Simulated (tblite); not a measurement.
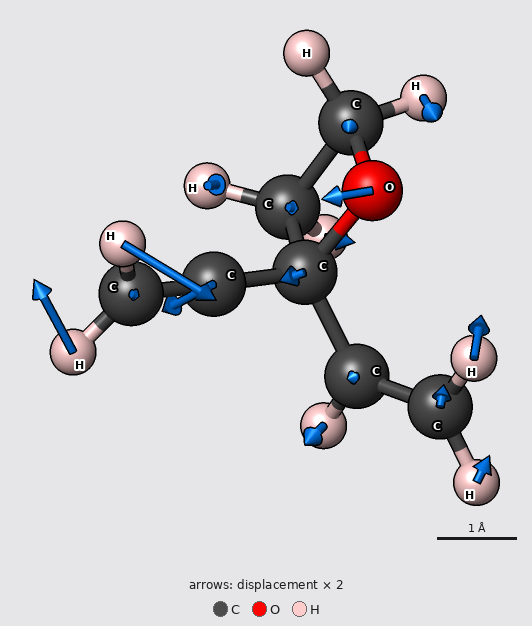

A relaxation of C$_{7}$H$_{9}$O (multiplicity 2). The starting structure is drawn; blue arrows show the displacements, magnified 2 times. The two geometries are superimposed by the best rigid fit.

Style: ball-and-stick. Shown at a tilt.

All numbers below come from GFN2-xTB geometry optimisation, gas phase in tblite 0.8.0. 

Question: Describe the change and its energy.

Answer: Over 93 geometry steps the energy falls by 0.267 eV. An H atom moves most after the best rigid fit: 0.71 Å. Largest moves by element: H 0.71 Å, C 0.53 Å, O 0.35 Å. Among the contacts that change: C–O 1.451 → 1.424 Å, C–C 1.317 → 1.293 Å, C–C 1.341 → 1.318 Å, C–C 1.437 → 1.458 Å. Among the angles between lasting bonds that change: C–C–C 178.5° → 141.4°, H–C–H 119.4° → 114.5°, C–C–H 117.5° → 113.7°. Among other motions, torsion angles change about C–C by about 20°.

Timing: the GFN2-xTB geometry optimisation behind this (17 atoms in its input) needed 0.45 s (wall time) on one thread of Arm Neoverse V2, with a peak memory of 0.18 GiB. The host was shared, so the time is rough.
